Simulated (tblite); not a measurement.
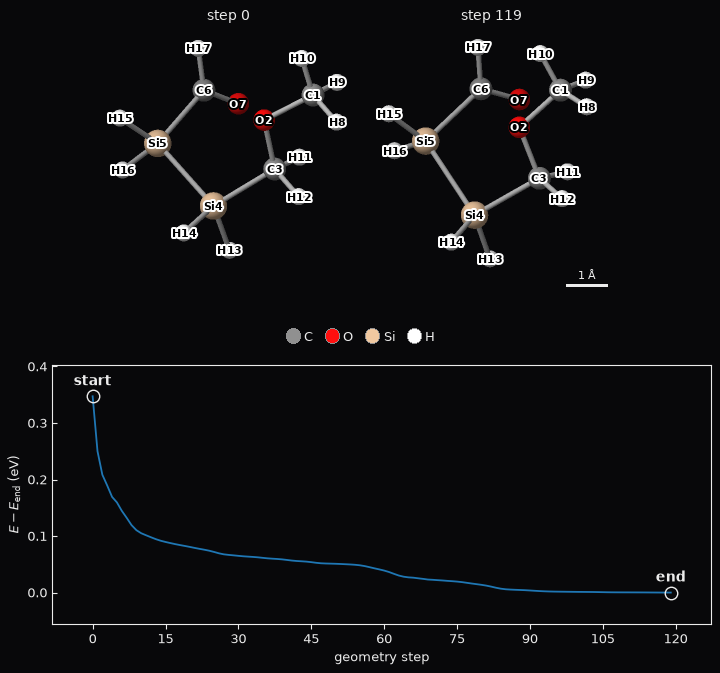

First and last geometry of a relaxation of C₃H₁₀O₂Si₂, with the history of the run. The picture is a ball-and-stick view, seen from a free direction.

Computed with GFN2-xTB geometry optimisation, gas phase in tblite. 

Question: Read the history and describe the run.

Answer: It converged. The atom that moves furthest after the best rigid fit is H10 (0.91 Å). Largest moves by element: H 0.91 Å, O 0.79 Å, C 0.63 Å, Si 0.28 Å. Some distances before and after: C3–Si4 1.860 → 1.913 Å, Si5–C6 1.875 → 1.920 Å, Si4–H14 1.498 → 1.470 Å, O2–C3 1.446 → 1.421 Å. Among the angles between lasting bonds that change: O2–C3–Si4 115.8° → 102.9°, C3–Si4–Si5 107.7° → 99.0°, Si5–Si4–H13 111.2° → 119.5°. After 119 geometry steps the energy has fallen by 0.347 eV. The run took 1.4 s on 1 thread of Arm Neoverse N1 (shared host).
